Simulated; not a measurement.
## Run report: C₂H₅BCl₂, molecular dynamics (part 2 of 2)

Continued. System: C₂H₅BCl₂. Method: RKS revPBE-d3bj/def2-SVP. The geometry comes from this level: PBE0-D4/def2-TZVP.

Geometry of the input (Å):
```
C  -0.5834  -0.6710  0.8977
C  0.4773  0.2103  0.2553
B  0.2962  0.5811  -1.2456
Cl -1.0609  0.0216  -2.1964
Cl 1.4822  1.5970  -2.0431
H  -0.6603  -1.6344  0.3897
H  -1.5690  -0.2033  0.8526
H  -0.3523  -0.8638  1.9472
H  1.4722  -0.2473  0.3448
H  0.5810  1.1583  0.8007
```

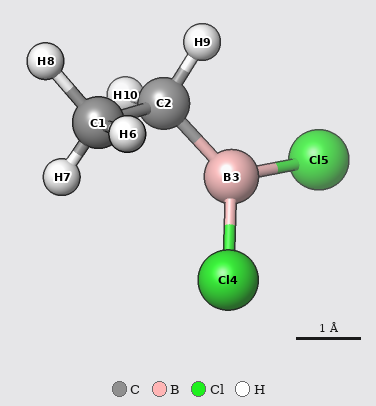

Figure 1. The geometry at step 14 of the log (ball-and-stick view, seen at a tilt; atoms are numbered from 1 in the order of the input).

Trajectory as extended XYZ, continued
```
10
Properties=species:S:1:pos:R:3:forces:R:3 step=7 time_fs=7.0 energy=-27864.55455 temperature=1072.6
C    -0.5763   -0.7370    0.9029   -0.3200   2.3177  -0.4022
C     0.4818    0.2588    0.2799   -0.4740  -0.8846   0.7311
B     0.2955    0.5782   -1.2062   -0.0934   0.6552  -1.1111
Cl   -1.0735    0.0309   -2.2137    0.1341  -0.0696   0.3263
Cl    1.4877    1.5837   -2.0501    0.1693   0.0926  -0.0700
H    -0.5887   -1.6815    0.2720   -0.1288   0.4228   1.2223
H    -1.6176   -0.1537    0.8068    1.7253  -1.4449   0.2402
H    -0.2524   -0.6892    1.9909   -0.7654  -1.2419  -0.6840
H     1.5475   -0.0342    0.4149   -0.0088  -0.5606  -0.0798
H     0.5030    1.1468    0.9294   -0.2382   0.7132  -0.1728
10
Properties=species:S:1:pos:R:3:forces:R:3 step=8 time_fs=8.0 energy=-27864.39680 temperature=910.4
C    -0.5710   -0.7477    0.9052   -1.1588   5.1894  -1.4448
C     0.4837    0.2661    0.2890   -1.1444  -1.8940  -0.4259
B     0.2952    0.5800   -1.2042   -0.1254   0.5976  -1.0094
Cl   -1.0753    0.0321   -2.2160    0.1899  -0.0505   0.3809
Cl    1.4887    1.5820   -2.0513    0.1643   0.0861  -0.0640
H    -0.5821   -1.6129    0.3331   -0.1264  -2.5650  -0.7672
H    -1.6157   -0.1718    0.8055    1.7339  -1.3698   0.2186
H    -0.2815   -0.6999    1.9085    0.1131  -1.1616   2.3836
H     1.5330   -0.0114    0.4196    0.6199  -0.7626   0.0111
H     0.4829    1.1237    0.9111   -0.2660   1.9303   0.7171
10
Properties=species:S:1:pos:R:3:forces:R:3 step=9 time_fs=9.0 energy=-27863.83685 temperature=441.4
C    -0.5667   -0.7542    0.9062   -1.7435   8.2734  -2.6802
C     0.4847    0.2719    0.2977   -1.5612  -2.5182  -1.1742
B     0.2949    0.5823   -1.2031   -0.1563   0.5200  -0.8924
Cl   -1.0771    0.0333   -2.2182    0.2350  -0.0302   0.4266
Cl    1.4898    1.5803   -2.0524    0.1614   0.0837  -0.0574
H    -0.5768   -1.5687    0.3870   -0.1004  -6.0290  -3.0590
H    -1.5972   -0.2030    0.8062    1.3493  -1.0706   0.1551
H    -0.3095   -0.7217    1.8488    1.0989  -1.0032   5.9493
H     1.5245    0.0041    0.4243    1.0194  -0.8437   0.0956
H     0.4603    1.1191    0.8997   -0.3026   2.6178   1.2366
10
Properties=species:S:1:pos:R:3:forces:R:3 step=10 time_fs=10.0 energy=-27863.93402 temperature=537.0
C    -0.5637   -0.7540    0.9052   -1.0215   7.8407  -2.9884
C     0.4844    0.2757    0.3055   -1.5865  -2.2007  -1.0830
B     0.2944    0.5851   -1.2028   -0.1806   0.4372  -0.7810
Cl   -1.0788    0.0345   -2.2202    0.2693  -0.0095   0.4636
Cl    1.4909    1.5785   -2.0535    0.1602   0.0857  -0.0503
H    -0.5724   -1.5823    0.4115   -0.0065  -6.1389  -3.1471
H    -1.5657   -0.2445    0.8085    0.4271  -0.4945   0.0354
H    -0.3270   -0.7531    1.8461    1.2169  -0.9656   6.4196
H     1.5258    0.0115    0.4300    0.9852  -0.7549   0.1496
H     0.4347    1.1396    0.9001   -0.2636   2.2004   0.9817
10
Properties=species:S:1:pos:R:3:forces:R:3 step=11 time_fs=11.0 energy=-27864.67556 temperature=1168.4
C    -0.5615   -0.7476    0.9017    1.1507   3.3173  -1.4448
C     0.4829    0.2777    0.3124   -1.2758  -1.1833  -0.4378
B     0.2938    0.5882   -1.2032   -0.1990   0.3545  -0.6777
Cl   -1.0804    0.0357   -2.2222    0.2958   0.0120   0.4938
Cl    1.4920    1.5769   -2.0547    0.1604   0.0907  -0.0417
H    -0.5681   -1.6547    0.4060    0.1115  -2.5774  -1.1773
H    -1.5302   -0.2908    0.8111   -1.1181   0.3340  -0.1375
H    -0.3329   -0.7938    1.9048    0.4445  -0.7995   3.0410
H     1.5365    0.0118    0.4372    0.5359  -0.5262   0.1656
H     0.4067    1.1811    0.9099   -0.1059   0.9780   0.2165
10
Properties=species:S:1:pos:R:3:forces:R:3 step=12 time_fs=12.0 energy=-27864.85001 temperature=1354.2
C    -0.5584   -0.7385    0.8970    3.3237  -1.1622   0.5905
C     0.4803    0.2788    0.3190   -0.8070  -0.1435   0.1855
B     0.2929    0.5917   -1.2042   -0.2167   0.2660  -0.5729
Cl   -1.0820    0.0369   -2.2240    0.3187   0.0347   0.5194
Cl    1.4932    1.5752   -2.0559    0.1614   0.0964  -0.0297
H    -0.5627   -1.7517    0.3891    0.1849   0.7199   0.3837
H    -1.5053   -0.3338    0.8124   -2.7521   1.0735  -0.2945
H    -0.3345   -0.8422    1.9927   -0.2187  -0.3439  -0.4224
H     1.5523    0.0069    0.4459   -0.1017  -0.2430   0.1537
H     0.3775    1.2320    0.9218    0.1074  -0.2980  -0.5132
10
Properties=species:S:1:pos:R:3:forces:R:3 step=13 time_fs=13.0 energy=-27864.48730 temperature=1043.1
C    -0.5527   -0.7303    0.8929    3.8775  -3.5581   1.9025
C     0.4771    0.2797    0.3257   -0.3516   0.5848   0.5083
B     0.2919    0.5955   -1.2057   -0.2337   0.1668  -0.4573
Cl   -1.0835    0.0381   -2.2257    0.3394   0.0578   0.5405
Cl    1.4944    1.5736   -2.0571    0.1630   0.1028  -0.0158
H    -0.5555   -1.8420    0.3760    0.2296   2.4924   1.0356
H    -1.5068   -0.3666    0.8108   -3.1705   1.1953  -0.3246
H    -0.3382   -0.8939    2.0766   -0.4787   0.1544  -2.3643
H     1.5671   -0.0002    0.4561   -0.6752   0.0186   0.1292
H     0.3494    1.2801    0.9288    0.3001  -1.2147  -0.9542
10
Properties=species:S:1:pos:R:3:forces:R:3 step=14 time_fs=14.0 energy=-27864.10815 temperature=687.1
C    -0.5438   -0.7249    0.8902    2.4184  -4.2264   2.4647
C     0.4736    0.2811    0.3329   -0.0185   1.0103   0.5255
B     0.2907    0.5993   -1.2077   -0.2468   0.0561  -0.3282
Cl   -1.0848    0.0393   -2.2272    0.3573   0.0799   0.5556
Cl    1.4957    1.5720   -2.0583    0.1657   0.1107  -0.0027
H    -0.5462   -1.9084    0.3727    0.2682   3.2262   1.1747
H    -1.5386   -0.3880    0.8062   -1.8638   0.7009  -0.2106
H    -0.3465   -0.9441    2.1379   -0.4858   0.5500  -3.1698
H     1.5755   -0.0072    0.4675   -1.0348   0.2182   0.1047
H     0.3242    1.3166    0.9266    0.4401  -1.7259  -1.1140
10
Properties=species:S:1:pos:R:3:forces:R:3 step=15 time_fs=15.0 energy=-27863.89097 temperature=480.4
C    -0.5330   -0.7230    0.8895    0.2311  -4.2195   2.6140
C     0.4701    0.2834    0.3404    0.1319   1.2058   0.3104
B     0.2892    0.6033   -1.2099   -0.2531  -0.0656  -0.1877
Cl   -1.0861    0.0406   -2.2286    0.3706   0.0997   0.5645
Cl    1.4970    1.5704   -2.0595    0.1694   0.1210   0.0073
H    -0.5342   -1.9440    0.3807    0.3011   3.4387   1.0945
H    -1.5883   -0.4027    0.7995    0.0389   0.1295  -0.0550
H    -0.3594   -0.9891    2.1689   -0.3831   0.8414  -3.3776
H     1.5740   -0.0121    0.4800   -1.1284   0.3411   0.0890
H     0.3031    1.3366    0.9138    0.5217  -1.8921  -1.0594
10
Properties=species:S:1:pos:R:3:forces:R:3 step=16 time_fs=16.0 energy=-27863.87049 temperature=464.2
C    -0.5220   -0.7245    0.8910   -1.5226  -4.1756   2.6108
C     0.4667    0.2866    0.3483    0.0709   1.1736  -0.0820
B     0.2875    0.6071   -1.2123   -0.2496  -0.1973  -0.0402
Cl   -1.0873    0.0419   -2.2298    0.3774   0.1167   0.5666
Cl    1.4984    1.5688   -2.0607    0.1734   0.1339   0.0133
H    -0.5194   -1.9466    0.3992    0.3214   3.4370   0.9345
H    -1.6376   -0.4161    0.7923    1.4892  -0.2124   0.0645
H    -0.3761   -1.0261    2.1675   -0.2485   1.0748  -3.3295
H     1.5617   -0.0138    0.4933   -0.9507   0.3835   0.0880
H     0.2871    1.3385    0.8908    0.5390  -1.7343  -0.8259
10
Properties=species:S:1:pos:R:3:forces:R:3 step=17 time_fs=17.0 energy=-27864.07746 temperature=660.3
C    -0.5122   -0.7293    0.8945   -2.6004  -4.0036   2.4780
C     0.4634    0.2907    0.3560   -0.1909   0.8274  -0.6350
B     0.2856    0.6108   -1.2147   -0.2311  -0.3344   0.1072
Cl   -1.0884    0.0432   -2.2309    0.3757   0.1298   0.5618
Cl    1.4998    1.5673   -2.0619    0.1758   0.1486   0.0155
H    -0.5015   -1.9161    0.4268    0.3256   3.1740   0.6691
H    -1.6728   -0.4316    0.7857    2.2864  -0.3442   0.1360
H    -0.3952   -1.0527    2.1340   -0.0947   1.2529  -3.0290
H     1.5403   -0.0117    0.5074   -0.5192   0.3469   0.1054
H     0.2762    1.3237    0.8599    0.4728  -1.1974  -0.4090
10
Properties=species:S:1:pos:R:3:forces:R:3 step=18 time_fs=18.0 energy=-27864.42971 temperature=982.9
C    -0.5044   -0.7374    0.9001   -3.1448  -3.1166   2.0387
C     0.4599    0.2955    0.3633   -0.5793   0.0476  -1.3366
B     0.2835    0.6142   -1.2170   -0.1937  -0.4687   0.2469
Cl   -1.0893    0.0445   -2.2318    0.3646   0.1383   0.5509
Cl    1.5013    1.5658   -2.0630    0.1744   0.1628   0.0157
H    -0.4805   -1.8552    0.4607    0.3247   2.2570   0.1323
H    -1.6860   -0.4504    0.7805    2.5597  -0.3521   0.1664
H    -0.4151   -1.0674    2.0715    0.0959   1.2899  -2.1525
H     1.5139   -0.0064    0.5226    0.1015   0.2451   0.1402
H     0.2698    1.2975    0.8251    0.2969  -0.2033   0.1980
10
Properties=species:S:1:pos:R:3:forces:R:3 step=19 time_fs=19.0 energy=-27864.62875 temperature=1147.9
C    -0.4992   -0.7479    0.9073   -3.3159  -0.6948   1.0205
C     0.4559    0.3004    0.3695   -0.9451  -1.1263  -2.0860
B     0.2812    0.6172   -1.2191   -0.1379  -0.5893   0.3738
Cl   -1.0902    0.0459   -2.2325    0.3441   0.1418   0.5350
Cl    1.5028    1.5644   -2.0642    0.1670   0.1734   0.0165
H    -0.4563   -1.7726    0.4960    0.3774   0.0934  -0.9315
H    -1.6747   -0.4726    0.7768    2.3993  -0.2825   0.1516
H    -0.4342   -1.0697    1.9883    0.3373   1.0114  -0.1717
H     1.4884    0.0013    0.5392    0.7537   0.1201   0.1791
H     0.2662    1.2694    0.7921    0.0201   1.1528   0.9127
10
Properties=species:S:1:pos:R:3:forces:R:3 step=20 time_fs=20.0 energy=-27864.31347 temperature=854.8
C    -0.4967   -0.7591    0.9153   -3.2346   3.6196  -0.8343
C     0.4511    0.3043    0.3740   -1.1368  -2.1790  -2.5941
B     0.2788    0.6197   -1.2209   -0.0700  -0.6828   0.4860
Cl   -1.0910    0.0473   -2.2332    0.3161   0.1406   0.5164
Cl    1.5044    1.5630   -2.0654    0.1524   0.1769   0.0217
H    -0.4285   -1.6891    0.5224    0.6205  -3.5061  -2.6340
H    -1.6404   -0.4975    0.7745    1.7891  -0.1365   0.0689
H    -0.4501   -1.0624    1.9035    0.6158   0.2209   3.3157
H     1.4701    0.0102    0.5574    1.1903   0.0415   0.1916
H     0.2628    1.2522    0.7678   -0.2427   2.3049   1.4621
```

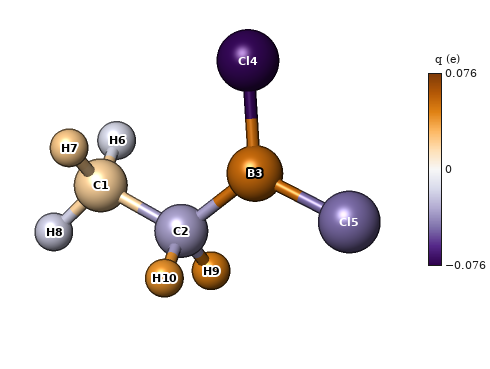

Figure 2. Mulliken charges, as the colour of each atom (ball-and-stick view, seen at a tilt; atoms are numbered from 1 in the order of the input). By element: C −0.03 to +0.02, B +0.05, Cl −0.07 to −0.05 and H −0.02 to +0.05 e.

Summary

| quantity | value |
| --- | --- |
| outcome | finished |
| mean temperature over the second half | 853 K |
| trajectory | 20 steps, 20 fs |
| ensemble | nvt_nose_hoover |
| temperature in the input | 1500 K |
| time step | 1 fs |
| potential energy (last step) | −27864.3135 eV |
| mean-field energy (last step) | −27863.7231 eV |
| dispersion energy (last step) | −0.5904 eV |
| SCF solution under orbital rotations (last step) | stable |
| largest force (length of the vector) (last step) | 4.925 eV/Å |
| dipole moment (last step) | 1.22 D |
| hardware | 4 threads of Arm Neoverse V1, 23 GiB of memory available, shared host |
| wall time | 22 s (CPU time 81 s) |
| peak memory | 0.14 GiB |

Remarks

So short a trajectory is not equilibrated. The mean temperature stays far from the 1500 K of the thermostat over the second half: the run isn't equilibrated.
